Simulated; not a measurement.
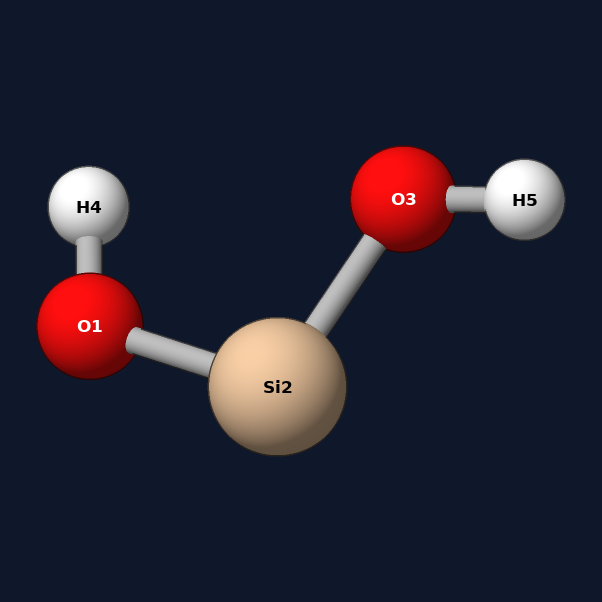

The questions are on Mulliken charges. The computed structure is the end point of a PBE0-D4/def2-TZVP optimisation. No frequency run is at hand to confirm it as a minimum. Method: RKS PBE0-D4/def2-TZVP.

List the Mulliken charges.

```
atom  value (e)
  O1      −0.49
 Si2       0.35
  O3      −0.50
  H4       0.31
  H5       0.32
```

Mulliken values depend strongly on the basis set and can even reverse the polarity of a bond.

Time and hardware: the run behind this (5 atoms in its input) took 10 s of wall time on 2 threads (processor not recorded). The program was a development build.
